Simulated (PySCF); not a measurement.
# Te2 (SMILES [Te]=[Te]) at UCAM-B3LYP/def2-TZVPP (core potential)

Aim: the vertical ionisation energy of Te2 at UCAM-B3LYP/def2-TZVPP (core potential), from 2 runs. 

The results are computed with PySCF 2.14.0.

5 further runs of the same task are left out: 1 that didn't finish, 4 set aside as unsound or not needed.

## Step 1: The molecule

The species is Te2 (2 atoms), meant as a triplet with charge 0. As SMILES, `[Te]=[Te]`. Geometry: a GFN2-xTB relaxation, a rough one for these elements and not checked as a minimum.

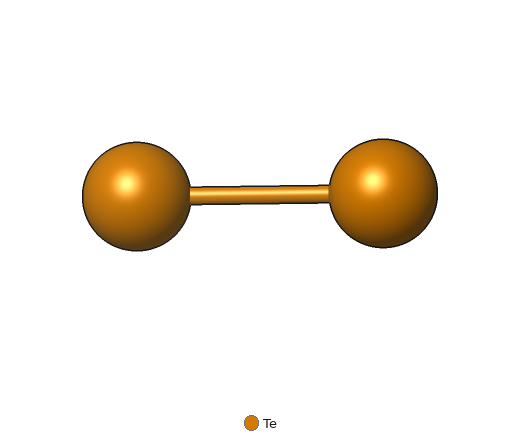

Viewed from a chosen angle; tellurium orange.

## Step 2: A single-point energy at UCAM-B3LYP/def2-TZVPP (core potential)

The input, calc.py:

```python
from pyscf import gto, dft

molecule = gto.M(
    atom=[
    ('Te', (0.000000, 0.000000, 0.000000)),
    ('Te', (0.000000, 0.000000, 2.602570)),
],
    ecp={'Te': 'def2-svp'},
    verbose=3,
    max_memory=1860,
    spin=2,
    basis='def2-tzvpp',
)

calc0 = dft.UKS(molecule, xc='cam-b3lyp')
calc0.grids.level = 5
calc0.conv_tol = 1e-10
calc0.kernel()
if not calc0.converged:
    calc0 = calc0.newton().run(calc0.mo_coeff, calc0.mo_occ)

e_final = calc0.e_tot
print('Final energy', e_final)
```

Started as:

```sh
$ OMP_NUM_THREADS=1 python calc.py
```

The program printed:

```text
converged SCF energy = -536.064264102691  <S^2> = 2.0136091  2S+1 = 3.009059
Final energy -536.0642641026909
```

Wall time 34 s (1 thread of Arm Neoverse V2, shared host); peak memory 0.5 GiB.

## Step 3: The doublet cation, same level

The input, geometry.xyz:

```xyz
2

Te     0.000000     0.000000     0.000000
Te     0.000000     0.000000     2.602570
```

The input, job.py:

```python
from pyscf import gto, dft

mol = gto.M(
    atom='geometry.xyz',
    spin=1,
    basis='def2-tzvpp',
    ecp={'Te': 'def2-svp'},
    charge=1,
    max_memory=1860,
    verbose=3,
)

calc0 = dft.UKS(mol)
calc0.xc = 'cam-b3lyp'
calc0.grids.level = 5
calc0.conv_tol = 1e-10
calc0.kernel()
if not calc0.converged:
    calc0 = calc0.newton().run(calc0.mo_coeff, calc0.mo_occ)

e_final = calc0.e_tot
print('E = %.10f Eh' % e_final)
```

Started as:

```sh
$ OMP_NUM_THREADS=1 python job.py
```

The program printed:

```text
converged SCF energy = -535.748998393369  <S^2> = 0.75635043  2S+1 = 2.0063404
E = -535.7489983934 Eh
```

It took 28 s on 1 thread of Arm Neoverse V2, shared host; peak memory 0.5 GiB.

## Step 4: What came out

At UCAM-B3LYP/def2-TZVPP (core potential):

| quantity | value |
| --- | --- |
| triplet Te2: total energy | -536.06426 Eh |
| triplet Te2: dipole moment | 0.00 D |
| triplet Te2: HOMO energy (highest over α and β) | -7.56 eV |
| triplet Te2: LUMO energy (lowest over α and β) | -2.89 eV |
| triplet Te2: ⟨S²⟩ | 2.014 |
| doublet cation: total energy | -535.74900 Eh |
| doublet cation: HOMO energy (highest over α and β) | -13.46 eV |
| doublet cation: LUMO energy (lowest over α and β) | -9.61 eV |
| doublet cation: ⟨S²⟩ | 0.756 |
| vertical ionisation energy (to the doublet cation) | 8.579 eV |

What this shows: Removing an electron at fixed nuclei costs 8.58 eV (198 kcal/mol).
